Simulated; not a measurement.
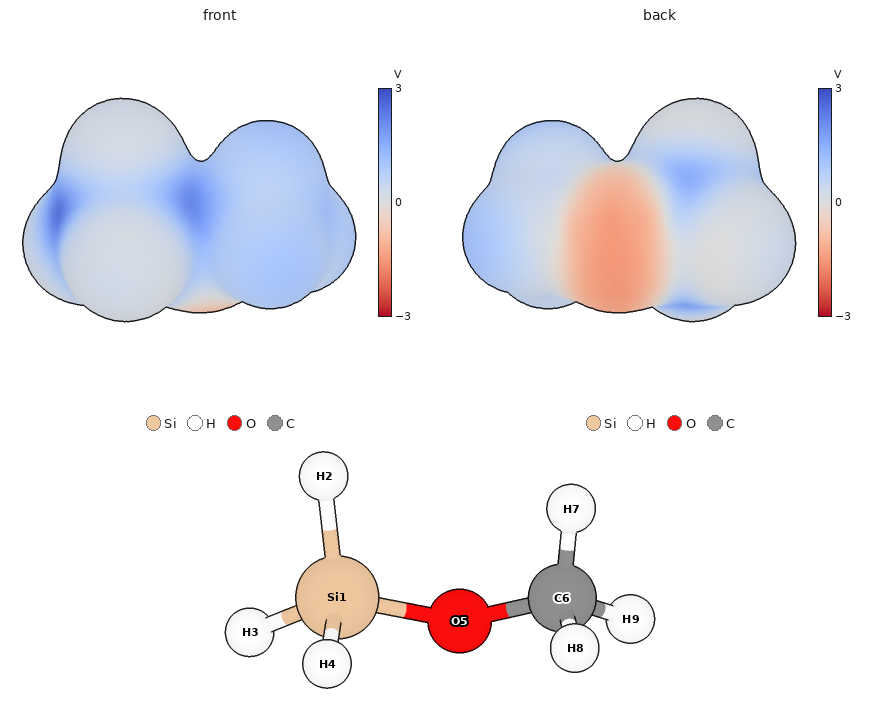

CH6OSi. The electrostatic potential painted on the density surface at 0.004 e/bohr³, seen from the front and from behind; the colour scale runs from red (negative) to blue (positive). The bare structure is drawn below in the same view.

Theory: RKS PBE-D4/def2-SVP.

```xyz
9

Si    0.0512   -0.0493    0.0420
H     0.2847    0.1456    1.5211
H     1.3129    0.2185   -0.7191
H    -1.0292    0.9127   -0.3909
O    -0.3735   -1.6379   -0.3031
C    -1.5266   -2.2472    0.2426
H    -1.5073   -2.2702    1.3582
H    -2.4659   -1.7326   -0.0713
H    -1.5780   -3.2958   -0.1174
```

> Where is the surface potential most negative and most positive?

The most negative region (about −1.5 V, or −35 kcal/mol for a unit charge) lies over O5, the most positive (about +2.2 V, or +51 kcal/mol for a unit charge) over Si1. O5 is a likely acceptor of a hydrogen bond.

Run time: the PBE-D4/def2-SVP relaxation behind this (9 atoms in its input) took 16 s of wall time on one thread of Arm Neoverse V2, with a peak memory of 0.13 GiB. The host was shared, and the program was a development build.
